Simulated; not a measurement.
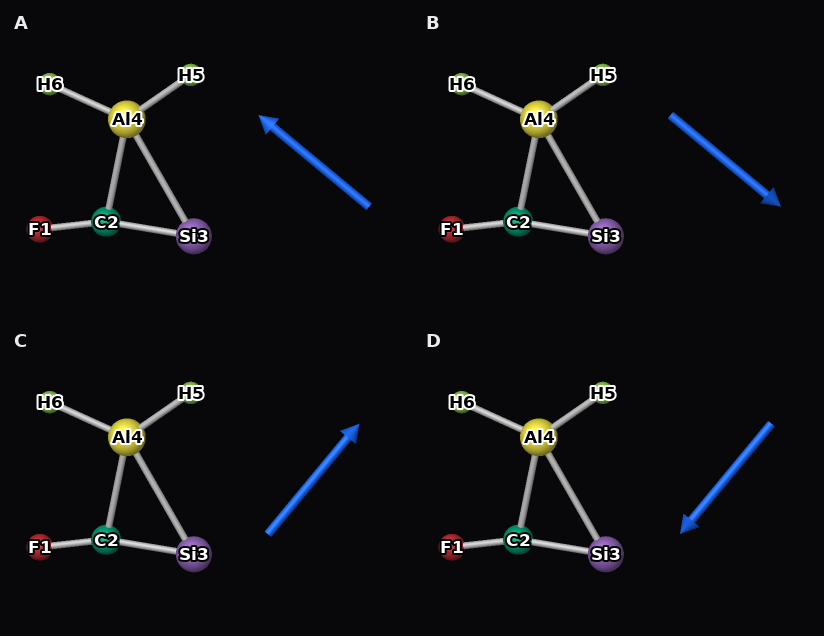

The same molecule four times, each with an arrow. The computed structure is the end point of a PBE-D4/def2-SVP optimisation. No frequency run is at hand to confirm it as a minimum. Level of theory: RKS PBE-D4/def2-SVP.

> Which arrow points along the dipole moment, from the negative to the positive end?

B. The dipole moment is 0.52 D; it points from the side of H6 to the side of Si3 (the outermost atoms at the two ends).

Time and hardware: the run behind this (6 atoms in its input) took 10 s of wall time on 2 threads of Arm Neoverse V1. The host was shared, so the time is rough. The program was a development build.
